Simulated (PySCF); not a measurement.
# C₈H₁₂: runs on many settings

Which settings matter for C₈H₁₂ (`C=CC(=C)C1CCC1`)?

Computed with PySCF 2.14.0, with density-fitted response routines of our own, on a single molecule, in the gas phase or a continuum. Atoms are numbered from 0 throughout.

## 1. The molecule as given

20 atoms, charge 0, multiplicity 1; geometry from: GFN2-xTB.

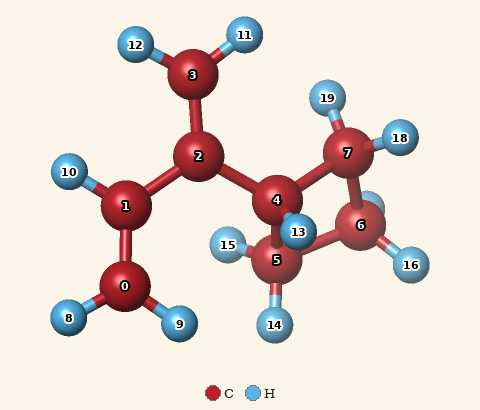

The starting geometry (carbon red, hydrogen blue), atoms numbered.

## 2. J couplings: wB97X-D/STO-3G in dichloromethane

The job: settings as JSON, then the geometry in Å.

```
{"job": {"kind": "j", "xc": "wB97X-D", "basis": "STO-3G", "solvent": "dichloromethane", "grid": 1}, "charge": 0, "multiplicity": 1}
C      2.586467     0.549706    -0.479718
C      1.890284    -0.453590    -1.000137
C      0.584130    -0.925476    -0.551757
C      0.118225    -2.088531    -1.006349
C     -0.166180    -0.076517     0.432885
C     -0.509651     1.367229     0.001888
C     -1.916186     1.183883     0.585720
C     -1.668922    -0.328896     0.659216
H      3.557218     0.815177    -0.863577
H      2.231217     1.137300     0.348068
H      2.316131    -1.017649    -1.821170
H     -0.817830    -2.506957    -0.682072
H      0.679216    -2.679613    -1.711065
H      0.376293    -0.079341     1.382452
H      0.089837     2.165386     0.434634
H     -0.514271     1.476693    -1.080891
H     -2.021647     1.642336     1.567094
H     -2.743484     1.504918    -0.043926
H     -1.941663    -0.824101     1.588973
H     -2.134333    -0.851279    -0.172999
```

With the program's defaults for keys left out, this is: wB97X-D/STO-3G indirect spin-spin coupling, non-relativistic, IEF-PCM dichloromethane.

On the command line:

```
$ OMP_NUM_THREADS=1 python probes_run.py task.json out
```

The driver reads the jobs from task.json and runs them one after another.

The program printed:

```text
final grid: 71104 points
cycle   1  E = -308.1722168903  dE =  1.506e+00  |g| = 1.600e-01  |ddm| = 5.687e+00
cycle   2  E = -308.1825726336  dE = -1.036e-02  |g| = 6.227e-02  |ddm| = 3.557e-01
cycle   3  E = -308.1834943237  dE = -9.217e-04  |g| = 3.574e-02  |ddm| = 1.133e-01
cycle   4  E = -308.1838777621  dE = -3.834e-04  |g| = 6.425e-03  |ddm| = 5.099e-02
cycle   5  E = -308.1838919389  dE = -1.418e-05  |g| = 7.979e-04  |ddm| = 9.218e-03
cycle   6  E = -308.1838923289  dE = -3.901e-07  |g| = 2.999e-04  |ddm| = 1.713e-03
cycle   7  E = -308.1838923944  dE = -6.550e-08  |g| = 8.380e-05  |ddm| = 8.134e-04
cycle   8  E = -308.1838923969  dE = -2.476e-09  |g| = 2.083e-05  |ddm| = 1.416e-04
cycle   9  E = -308.1838923971  dE = -1.650e-10  |g| = 6.882e-06  |ddm| = 3.684e-05
converged SCF energy = -308.1838923971

Indirect spin-spin couplings (Hz)
  i      j    bonds     total        FC       PSO       DSO        SD
  0 C    1 C    1     50.193    57.682    -7.681     0.193         -
  0 C    2 C    2     -6.185    -6.153    -0.018    -0.015         -
  0 C    3 C    3      7.662     7.323     0.429    -0.090         -
  0 C    4 C    3      1.717     1.730    -0.051     0.038         -
  0 C    5 C    4     -0.363    -0.389    -0.014     0.040         -
  0 C    7 C    4     -0.179    -0.126    -0.003    -0.050         -
  0 C    8 H    1    123.258   123.017    -0.526     0.767         -
  0 C    9 H    1    122.445   122.133    -0.553     0.865         -
  0 C   10 H    2     -8.616    -6.553    -1.603    -0.460         -
  0 C   11 H    4     -2.893    -2.630     0.101    -0.364         -
  0 C   12 H    4     -3.493    -3.327     0.111    -0.277         -
  0 C   13 H    4     -1.998    -2.019    -0.147     0.168         -
  0 C   15 H    5      0.165     0.098    -0.036     0.104         -
  0 C   17 H    6     -0.177    -0.015     0.032    -0.194         -
  0 C   18 H    5     -0.153     0.041     0.017    -0.211         -
  0 C   19 H    5     -0.154     0.056     0.017    -0.227         -
  1 C    2 C    1     38.547    40.274    -2.020     0.294         -
  1 C    3 C    2     -5.309    -5.297    -0.001    -0.011         -
  1 C    4 C    2     -0.829    -0.811    -0.060     0.041         -
  1 C    5 C    3      1.136     1.135    -0.026     0.027         -
  1 C    6 C    4     -0.212    -0.172     0.011    -0.051         -
  1 C    7 C    3      1.452     1.493     0.011    -0.052         -
  1 C    8 H    2     -8.254    -6.203    -1.593    -0.459         -
  1 C    9 H    2     -9.263    -7.248    -1.598    -0.417         -
  1 C   10 H    1    119.180   118.530    -0.424     1.073         -
  1 C   11 H    3      9.232     9.646     0.029    -0.444         -
  1 C   12 H    3      6.227     6.178    -0.057     0.106         -
  1 C   13 H    3      2.256     2.371    -0.147     0.033         -
  1 C   14 H    4     -0.209    -0.099    -0.087    -0.024         -
  1 C   16 H    5     -0.161     0.036     0.035    -0.232         -
  1 C   18 H    4     -0.274    -0.060     0.045    -0.259         -
  1 C   19 H    4     -0.471    -0.334     0.040    -0.177         -
  2 C    3 C    1     51.538    58.852    -7.554     0.240         -
  2 C    4 C    1     30.110    30.974    -1.187     0.323         -
  2 C    5 C    2     -2.773    -2.776    -0.046     0.048         -
  2 C    6 C    3      2.121     2.144     0.018    -0.042         -
  2 C    7 C    2     -1.585    -1.545    -0.074     0.034         -
  2 C    8 H    3      8.617     9.012     0.011    -0.407         -
  2 C    9 H    3      5.864     5.872    -0.085     0.077         -
  2 C   10 H    2     -3.208    -2.674    -0.437    -0.097         -
  2 C   11 H    2     -8.256    -6.343    -1.584    -0.328         -
  2 C   12 H    2     -8.488    -6.534    -1.611    -0.343         -
  2 C   13 H    2     -7.855    -7.990    -0.001     0.137         -
  2 C   14 H    3      0.691     0.809     0.027    -0.145         -
  2 C   15 H    3      2.490     2.166     0.025     0.298         -
  2 C   16 H    4     -0.423    -0.215     0.088    -0.295         -
  2 C   17 H    4      0.606     0.745     0.064    -0.203         -
  2 C   18 H    3      0.703     0.889    -0.018    -0.168         -
  2 C   19 H    3      2.199     2.149    -0.145     0.195         -
  3 C    4 C    2     -2.251    -2.065    -0.187     0.001         -
  3 C    5 C    3      2.270     2.312     0.006    -0.048         -
  3 C    6 C    4     -0.277    -0.220    -0.008    -0.049         -
  3 C    7 C    3      1.917     1.973    -0.085     0.028         -
  3 C    8 H    4     -3.425    -3.194     0.097    -0.328         -
  3 C    9 H    4     -3.700    -3.490     0.102    -0.313         -
  3 C   10 H    3      3.553     3.774    -0.283     0.062         -
  3 C   11 H    1    123.122   122.818    -0.571     0.876         -
  3 C   12 H    1    122.736   122.456    -0.561     0.842         -
  3 C   13 H    3      5.984     6.358    -0.091    -0.284         -
  3 C   14 H    4     -0.444    -0.145     0.040    -0.338         -
  3 C   15 H    4     -0.514    -0.441    -0.011    -0.062         -
  3 C   16 H    5     -0.151     0.108     0.026    -0.285         -
  3 C   18 H    4     -0.358    -0.194    -0.078    -0.087         -
  3 C   19 H    4     -0.396    -0.563    -0.144     0.312         -
  4 C    5 C    1     22.281    21.758     0.257     0.266         -
  4 C    6 C    2     -5.053    -4.983    -0.136     0.065         -
  4 C    7 C    1     22.982    22.576     0.143     0.263         -
  4 C    8 H    4     -0.894    -0.663     0.025    -0.256         -
  4 C    9 H    4     -0.416    -0.755    -0.082     0.421         -
  4 C   10 H    3      3.184     3.505     0.038    -0.358         -
  4 C   11 H    3      3.329     3.327    -0.108     0.110         -
  4 C   12 H    3      5.953     6.367    -0.015    -0.399         -
  4 C   13 H    1    103.591   102.639    -0.366     1.318         -
  4 C   14 H    2     -3.947    -3.991     0.118    -0.074         -
  4 C   15 H    2     -4.610    -4.758     0.135     0.013         -
  4 C   16 H    3      0.823     0.966     0.004    -0.147         -
  4 C   17 H    3      4.633     5.002     0.031    -0.400         -
  4 C   18 H    2     -3.948    -3.957     0.096    -0.088         -
  4 C   19 H    2     -4.612    -4.749     0.144    -0.007         -
  5 C    6 C    1     22.105    21.665     0.221     0.219         -
  5 C    7 C    2     -5.505    -5.402    -0.154     0.050         -
  5 C    8 H    5      0.239     0.368     0.025    -0.154         -
  5 C    9 H    5      0.341     0.011    -0.069     0.399         -
  5 C   10 H    4     -0.586    -0.403     0.043    -0.225         -
  5 C   11 H    4     -1.184    -1.044     0.039    -0.179         -
  5 C   12 H    4     -1.087    -0.859     0.044    -0.273         -
  5 C   13 H    2     -5.422    -5.519     0.119    -0.022         -
  5 C   14 H    1    103.724   103.096    -0.394     1.022         -
  5 C   15 H    1    102.606   101.940    -0.398     1.064         -
  5 C   16 H    2     -4.609    -4.588     0.120    -0.141         -
  5 C   17 H    2     -4.190    -4.112     0.118    -0.195         -
  5 C   18 H    3      4.326     4.747     0.031    -0.452         -
  5 C   19 H    3      0.720     0.919    -0.023    -0.176         -
  6 C    7 C    1     22.097    21.652     0.227     0.217         -
  6 C    8 H    6     -0.199    -0.014     0.043    -0.228         -
  6 C   13 H    3      0.775     0.939    -0.012    -0.152         -
  6 C   14 H    2     -4.108    -4.031     0.116    -0.193         -
  6 C   15 H    2     -4.601    -4.591     0.121    -0.131         -
  6 C   16 H    1    102.547   101.921    -0.328     0.953         -
  6 C   17 H    1    103.673   103.072    -0.335     0.936         -
  6 C   18 H    2     -4.139    -4.052     0.127    -0.214         -
  6 C   19 H    2     -4.770    -4.771     0.117    -0.116         -
  7 C   11 H    4     -0.274    -0.564    -0.071     0.362         -
  7 C   12 H    4     -0.183     0.060     0.024    -0.267         -
  7 C   13 H    2     -4.594    -4.653     0.095    -0.036         -
  7 C   14 H    3      4.435     4.855     0.027    -0.446         -
  7 C   15 H    3      0.667     0.868    -0.018    -0.183         -
  7 C   16 H    2     -4.579    -4.552     0.125    -0.153         -
  7 C   17 H    2     -4.101    -4.020     0.119    -0.200         -
  7 C   18 H    1    103.923   103.302    -0.368     0.989         -
  7 C   19 H    1    101.978   101.295    -0.375     1.058         -
  8 H    9 H    2     -7.433    -4.917     0.635    -3.151         -
  8 H   10 H    3      8.945     9.827    -0.397    -0.485         -
  8 H   11 H    5      1.379     2.500     0.211    -1.332         -
  8 H   12 H    5      1.339     2.036     0.123    -0.820         -
  8 H   13 H    5      0.314     1.133     0.097    -0.915         -
  8 H   14 H    6     -0.378    -0.029     0.036    -0.385         -
  8 H   15 H    6     -0.529    -0.070     0.061    -0.520         -
  8 H   16 H    7     -0.616     0.012     0.154    -0.782         -
  8 H   17 H    7     -0.679     0.005     0.169    -0.853         -
  8 H   18 H    6     -0.823    -0.023     0.187    -0.987         -
  8 H   19 H    6     -0.848    -0.029     0.188    -1.007         -
  9 H   10 H    3     14.300    17.439    -0.035    -3.104         -
  9 H   11 H    5      0.972     1.918     0.186    -1.132         -
  9 H   12 H    5      0.841     1.887     0.195    -1.241         -
  9 H   13 H    5      2.858     1.115    -0.520     2.263         -
  9 H   14 H    6      2.269     0.141    -0.485     2.613         -
  9 H   15 H    6      0.258    -0.016    -0.119     0.393         -
  9 H   17 H    7     -0.527    -0.001     0.186    -0.711         -
  9 H   18 H    6     -0.421    -0.027     0.137    -0.530         -
  9 H   19 H    6     -0.708    -0.040     0.211    -0.879         -
 10 H   11 H    4     -3.245    -1.815     0.164    -1.595         -
 10 H   13 H    4     -2.567    -1.308     0.258    -1.517         -
 10 H   14 H    5     -0.931     0.005     0.174    -1.109         -
 10 H   16 H    6     -0.901    -0.022     0.243    -1.122         -
 10 H   17 H    6     -0.589     0.099     0.188    -0.876         -
 10 H   18 H    5     -0.812     0.095     0.240    -1.147         -
 10 H   19 H    5     -0.534     0.076     0.163    -0.772         -
 11 H   12 H    2     -7.406    -4.944     0.618    -3.080         -
 11 H   13 H    4     -4.125    -3.398     0.082    -0.808         -
 11 H   14 H    5     -0.903     0.127     0.261    -1.292         -
 11 H   16 H    6     -0.745    -0.062     0.213    -0.896         -
 11 H   17 H    6     -0.260     0.036     0.090    -0.386         -
 11 H   18 H    5      0.539     0.096    -0.171     0.614         -
 11 H   19 H    5      2.535     0.196    -0.587     2.926         -
 12 H   13 H    4     -4.616    -3.290     0.214    -1.541         -
 12 H   14 H    5     -0.814     0.198     0.220    -1.233         -
 12 H   15 H    5     -0.176     0.346     0.084    -0.606         -
 12 H   16 H    6     -1.000    -0.043     0.234    -1.192         -
 12 H   17 H    6     -0.639     0.083     0.159    -0.880         -
 12 H   18 H    5     -0.928     0.054     0.162    -1.145         -
 12 H   19 H    5     -0.586     0.069     0.063    -0.717         -
 13 H   14 H    3      5.977     5.738    -0.188     0.426         -
 13 H   15 H    3      5.715     7.517     0.502    -2.305         -
 13 H   16 H    4     -0.255    -0.222    -0.102     0.069         -
 13 H   17 H    4     -2.412    -0.736     0.450    -2.126         -
 13 H   18 H    3      5.425     5.238    -0.194     0.381         -
 13 H   19 H    3      5.610     7.462     0.483    -2.335         -
 14 H   15 H    2    -12.932   -11.382     0.376    -1.926         -
 14 H   16 H    3      5.625     5.635    -0.134     0.124         -
 14 H   17 H    3      0.864     2.349     0.324    -1.808         -
 14 H   18 H    4      0.797     2.123     0.319    -1.646         -
 14 H   19 H    4     -2.324    -0.592     0.431    -2.163         -
 15 H   16 H    3      5.323     7.292     0.474    -2.443         -
 15 H   17 H    3      5.852     5.852    -0.151     0.152         -
 15 H   18 H    4     -2.328    -0.592     0.450    -2.187         -
 15 H   19 H    4     -0.317    -0.225    -0.115     0.023         -
 16 H   17 H    2    -13.169   -11.381     0.483    -2.271         -
 16 H   18 H    3      5.525     5.605    -0.113     0.033         -
 16 H   19 H    3      5.247     7.217     0.476    -2.447         -
 17 H   18 H    3      0.794     2.313     0.341    -1.860         -
 17 H   19 H    3      5.934     5.884    -0.161     0.211         -
 18 H   19 H    2    -12.928   -11.306     0.413    -2.036         -
```

It took 9.6 s on 1 thread of Arm Neoverse V2, shared host; peak memory 0.61 GiB.

The basis is not made for couplings: without tight functions at the nuclei these values are rough.

A choice of the couplings up to four bonds, sorted by the number of bonds, with means over like pairs; isotopes 13C, 1H:

```
   pair  bonds  J (Hz)  Fermi contact (Hz)  dihedral (°)
  C0–H8      1   123.3               123.0             –
 C3–H11      1   123.1               122.8             –
 C3–H12      1   122.7               122.5             –
  C0–H9      1   122.4               122.1             –
 C1–H10      1   119.2               118.5             –
 C5–H14      1   103.8               103.2             –
 C6–H17      1   103.7               103.1             –
 C4–H13      1   103.6               102.6             –
 C6–H16      1   102.5               101.9             –
H16–H17      2   -13.2               -11.4             –
H14–H15      2   -12.9               -11.3             –
  C1–H9      2    -9.3                -7.2             –
 C0–H10      2    -8.6                -6.6             –
 C2–H12      2    -8.5                -6.5             –
 C2–H11      2    -8.3                -6.3             –
  C1–H8      2    -8.3                -6.2             –
 C2–H13      2    -7.9                -8.0             –
  H8–H9      2    -7.4                -4.9             –
 H9–H10      3    14.3                17.4          -179
 C1–H11      3     9.2                 9.6           177
 H8–H10      3     8.9                 9.8             1
  C2–H8      3     8.6                 9.0           179
  C0–C3      3     7.7                 7.3          -168
 C1–H12      3     6.2                 6.2            -1
 C3–H13      3     6.0                 6.4           112
 C4–H12      3     6.0                 6.4          -180
H15–H17      3     5.9                 5.9           -20
H12–H13      4    -4.6                -3.3             –
H11–H13      4    -4.1                -3.4             –
  C3–H9      4    -3.7                -3.5             –
 C0–H12      4    -3.5                -3.3             –
  C3–H8      4    -3.4                -3.2             –
H10–H11      4    -3.2                -1.8             –
 C0–H11      4    -2.9                -2.6             –
H10–H13      4    -2.6                -1.3             –
H13–H17      4    -2.4                -0.7             –
```

The spin-dipole term was not solved, so all couplings lack that part.

(Continued in part 2 of 3.)
